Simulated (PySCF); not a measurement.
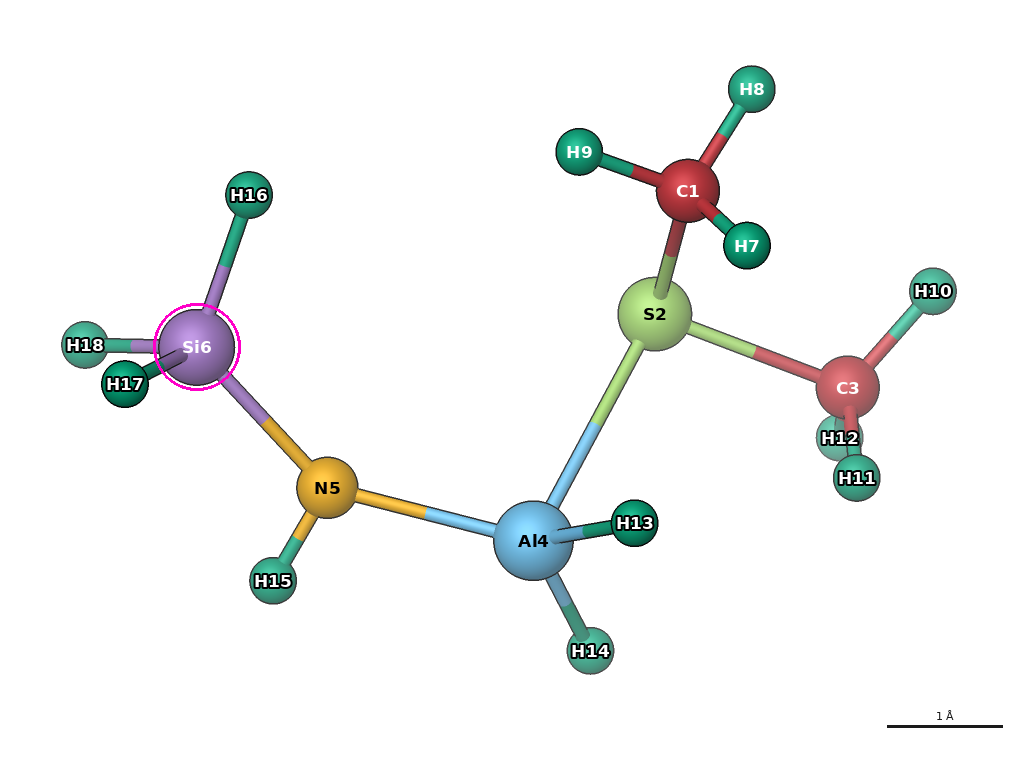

Orthographic view. Depth is shown by fading: the farther an atom, the more it takes the colour of the background. Geometry: a frame of a GFN2-xTB molecular-dynamics simulation, not a minimum.

**Which atoms are bonded to the circled atom?**

The circled atom is Si6; it is bonded to N5, H16, H17, H18.

**Of C1 and S2, which is nearer the viewer?**

C1; the bond to S2 points away from the viewer, so it looks shorter than its 1.94 Å.

**Which atom is farthest from the viewer?**

H12, 2.1 Å behind the mean position.

**What is the shortest path along bonds from the circled atom to H12?**

Si6–N5–Al4–S2–C3–H12, 5 bonds; through space the two are 6.18 Å apart.

The PBE0/pcSseg-1 NMR shielding run behind this (18 atoms in its input) needed 25 s of wall time on one thread of Intel Xeon Platinum 8488C, with a peak memory of 0.85 GiB. The host was shared with other jobs, which can slow a run.
